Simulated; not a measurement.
SiH4O and related structures: several calculations on one system

## 1. Relaxation

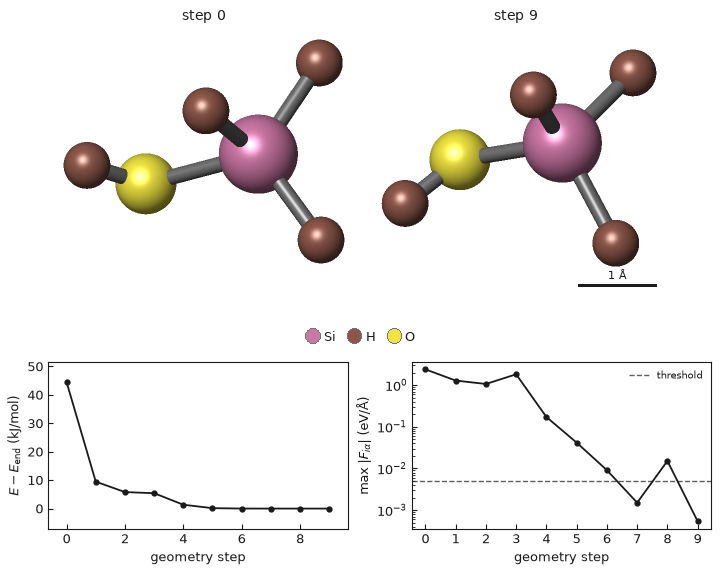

First and last geometry of a relaxation of SiH₄O, with the history of the run. A ball-and-stick model, seen at a tilt.

It is one of the separated products of a reaction.

Method: RKS PBE0-D4/def2-TZVP. Settings: force threshold 0.005 eV/Å; at most 200 steps.

Did the run converge, and what did it change?

Answer. It converged. Over 9 geometry steps the energy falls by 44.5 kJ/mol. The largest force component goes from 2.4 to 0.00054 eV/Å. The forces were under the threshold at step 7 (counted from 0), but the run went on from there. An H atom moves most after the best rigid fit: 0.53 Å. By element the largest moves are H 0.53 Å, O 0.31 Å, Si 0.25 Å. Some distances before and after: O–Si 1.703 → 1.648 Å, H–Si 1.515 → 1.489 Å, H–Si 1.486 → 1.480 Å. Bond angles that change, for instance: H–Si–O 95.5° → 111.7°, H–Si–O 118.4° → 105.9°, H–Si–H 101.6° → 109.9°. Among other motions, groups turn about O–Si by about 60°.

| step | E − E(0), kJ/mol | largest force component, eV/Å |
| --- | --- | --- |
| 0 | 0.00 | 2.3940 |
| 1 | -35.06 | 1.2890 |
| 2 | -38.73 | 1.0660 |
| 3 | -39.12 | 1.8210 |
| 4 | -43.18 | 0.1719 |
| 5 | -44.39 | 0.0418 |
| 6 | -44.53 | 0.0091 |
| 7 | -44.54 | 0.0015 |
| 8 | -44.54 | 0.0152 |
| 9 | -44.54 | 0.0005 |

## 2. Relaxation

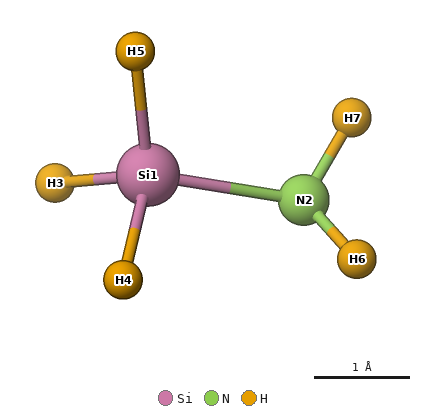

This is the input geometry for a relaxation of SiNH$_{5}$. The picture is a ball-and-stick view, seen from a free direction.

Theory: RKS PBE0-D4/def2-TZVP.

The input:
```yaml
crystal:
  periodic: [false, false, false]
  atoms:
    - {symbol: Si, position_ang: [-1.430734, -0.161176, -0.071004]}
    - {symbol: N, position_ang: [-0.024611, -0.981306, 0.607381]}
    - {symbol: H, position_ang: [-1.112541, 0.420691, -1.392979]}
    - {symbol: H, position_ang: [-2.462928, -1.217552, -0.249727]}
    - {symbol: H, position_ang: [-1.957941, 0.885212, 0.838248]}
    - {symbol: H, position_ang: [-0.218248, -1.888693, 1.009182]}
    - {symbol: H, position_ang: [0.467782, -0.410270, 1.285550]}
basis:
  gaussian: {orbitals: def2-TZVP}
hamiltonian: {xc: pbe0, dispersion: d4}
relax: {f_tol: 0.005, max_steps: 200}
```

What does the optimiser find from here?

Answer. Over 7 accepted moves (8 points after the start) the energy falls by 1.69 kcal/mol. The largest force component goes from 0.87 to 0.0018 eV/Å. The line search rejected the trial step at point 6 of the run, counted from 0. H7 moves most after the best rigid fit: 0.54 Å. Largest moves by element: H 0.54 Å, N 0.12 Å, Si 0.06 Å. Some distances before and after: Si1–N2 1.764 → 1.720 Å, Si1–H3 1.479 → 1.486 Å. Among the angles between lasting bonds that change: Si1–N2–H7 112.5° → 119.7°, Si1–N2–H6 114.7° → 119.6°, N2–Si1–H5 112.1° → 116.0°. Among other motions, groups turn about Si1–N2 by about 40°.

Final geometry:

```xyz
7

Si   -1.4645   -0.1984   -0.0332
N    -0.1236   -1.0250    0.6579
H    -0.9792    0.5419   -1.2265
H    -2.4737   -1.2153   -0.4266
H    -2.1509    0.7897    0.8528
H    -0.2808   -1.7205    1.3694
H     0.7335   -0.5256    0.8327
```

After the run, drawn alike:

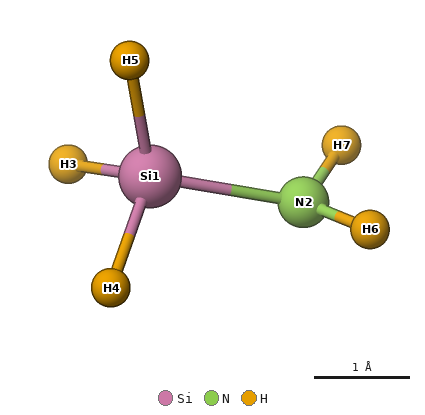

## 3. Reaction

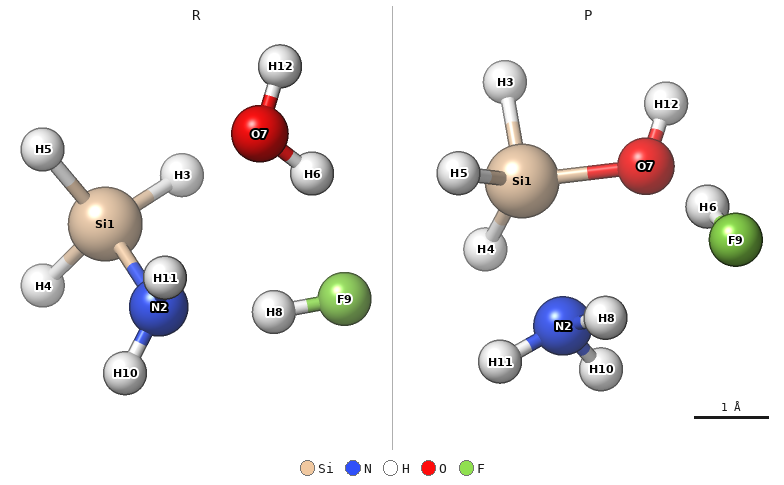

Reactant (R) and product (P) of one elementary step of SiNH8OF. Style: ball-and-stick. Shown at a tilt.

Stationary points at PBE0-D4/def2-TZVP, single-point energies with CCSD(T)/CBS, PBE0-D4, PBE-QIDH, RPA@PBE, r2SCAN-D4, PBE-D4 (def2-TZVPP where no basis is named). The energies are electronic, without zero-point or thermal terms, and both ends are the minima reached downhill from the saddle, with any fragments still in contact. CCSD(T)/CBS stands for a frozen-core estimate: MP2 correlation extrapolated from def2-TZVPP and def2-QZVPP, CCSD(T) minus MP2 from the smaller set.

> Predict the saddle point between them and the barrier.

Counted by bonded pieces, R holds HF + H₂O + SiH₅N and P holds HF + NH₃ + SiH₄O. From R over the saddle to P, bonds form: Si1–O7 (3.08 → 2.05 → 1.70 Å), N2–H8 (1.60 → 1.13 → 1.02 Å), H6–F9 (1.92 → 1.31 → 0.96 Å). Bonds break: Si1–N2 (1.76 → 1.87 → 2.26 Å), H6–O7 (0.97 → 1.07 → 1.56 Å), H8–F9 (0.98 → 1.32 → 2.09 Å). The saddle has one imaginary mode, 285i cm⁻¹. With CCSD(T)/CBS the barrier is 0.55 eV from R and 0.85 eV from P, and P lies 0.29 eV below R.

```csv
level,barrier from R (eV),barrier from P (eV),P less R (eV)
CCSD(T)/CBS,0.55,0.85,−0.29
PBE0-D4,0.41,0.72,−0.31
PBE-QIDH,0.47,0.80,−0.33
RPA@PBE,0.55,0.85,−0.31
r2SCAN-D4,0.39,0.70,−0.32
PBE-D4,0.31,0.60,−0.28
```

Against CCSD(T)/CBS, RPA@PBE comes closest on the barrier from R (−0.01 eV) and PBE-D4 misses most (−0.24 eV).

The saddle point in the same view, with dashed sticks for the bonds that form or break:

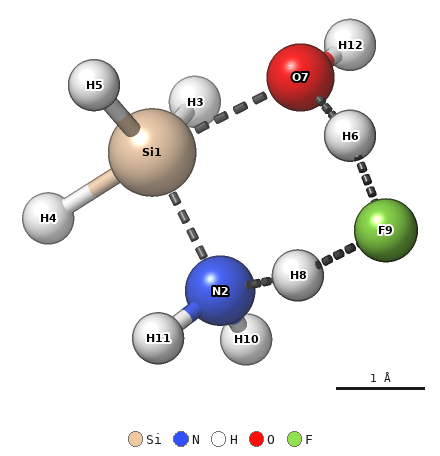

Timing: 20 of the runs behind this (inputs of 6 to 12 atoms) took 0.9 to 73 s of wall time each (median 2.5 s), on 4 threads (processor not recorded). Among them: PBE-D4/def2-TZVPP (3 runs, 12 atoms), 0.9 to 1.3 s each; PBE0-D4/def2-TZVPP (3 runs, 12 atoms), 1.4 to 1.6 s each; r2SCAN-D4/def2-TZVPP (3 runs, 12 atoms), 1.5 to 1.9 s each; PBE0-D4/def2-TZVP relaxation (2 runs, 6 to 7 atoms), 3.4 to 3.9 s each; PBE0-D4/def2-TZVP vibrational analysis (3 runs, 12 atoms), 66 to 73 s each. The times give a sense of scale, and aren't a controlled comparison. The program was a development build.
